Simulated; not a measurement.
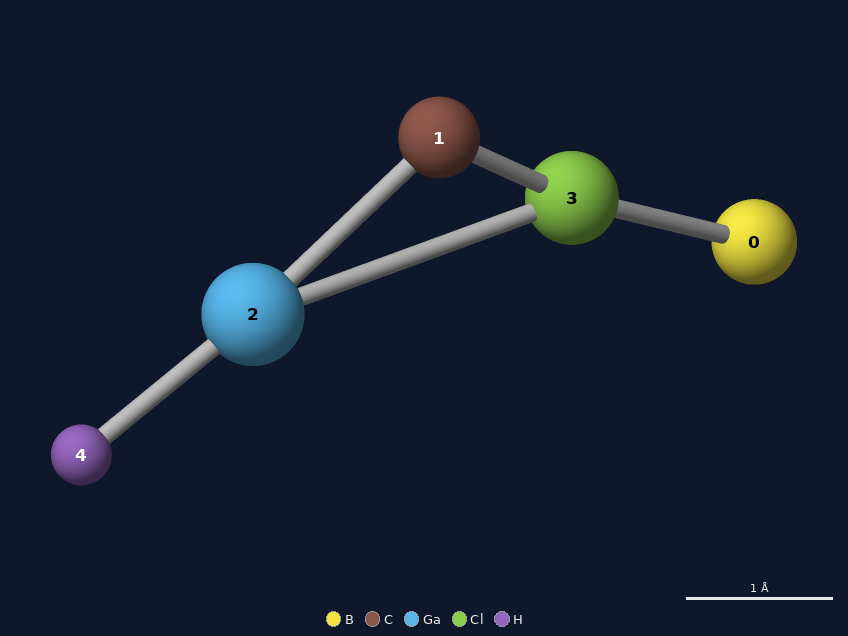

Starting geometry of the run. Atoms are numbered from 0, in the order of the input.

The calculation was set up as follows.

```yaml
crystal:
  periodic: [false, false, false]
  atoms:
    - {symbol: B, position_ang: [-2.601780, -0.526904, -0.732242]}
    - {symbol: C, position_ang: [0.119907, -0.839811, 0.644227]}
    - {symbol: Ga, position_ang: [1.234077, 0.458182, 0.200190]}
    - {symbol: Cl, position_ang: [-1.059624, -0.605914, -0.021761]}
    - {symbol: H, position_ang: [2.307430, 1.514447, -0.090404]}
basis:
  gaussian: {orbitals: def2-SVP}
hamiltonian: {xc: pbe, dispersion: d4}
relax: {f_tol: 0.03, max_steps: 250}
```

Command:

```sh
dft run in.yaml --threads 2 --pin off --events-out ev --progress --plain --max-ram 4352MiB
```

What the program printed (its end):

```
920 factors; their error is unknown
mean field -66594.31744060 eV, -2447.2960266925 hartree, gradient 1.2e-5 eV, S^2 0.000000; 2 other end points of the search recorded, 0 dependent functions left out
the calculation of the forces begins
reference -66594.31747757 eV, -2447.2960280511 hartree; 30, 30 occupied and 53, 53 virtual orbitals, 920 factors
Total energy: -66594.45048357 eV, -2447.3009159314 hartree
Atom 0 at    -3.094466    -0.930786    -0.656059 Å, force    -0.017653    -0.001764    -0.006249 eV/Å
Atom 1 at     0.264552    -0.628273     0.556181 Å, force    -0.004048    -0.009592     0.005058 eV/Å
Atom 2 at     1.417303     0.722134     0.091486 Å, force     0.022392    -0.000145     0.009610 eV/Å
Atom 3 at    -1.396643    -0.599514    -0.169347 Å, force     0.008016     0.004088     0.000516 eV/Å
Atom 4 at     2.809263     1.436439     0.177749 Å, force    -0.008706     0.007413    -0.008935 eV/Å
Dipole moment:     0.272577     0.409717    -0.173750 e Å
```

The run behind this (5 atoms in its input) needed 15 s of wall time on 2 threads of Arm Neoverse V1. The host was shared, so the time is rough. The program was a development build.
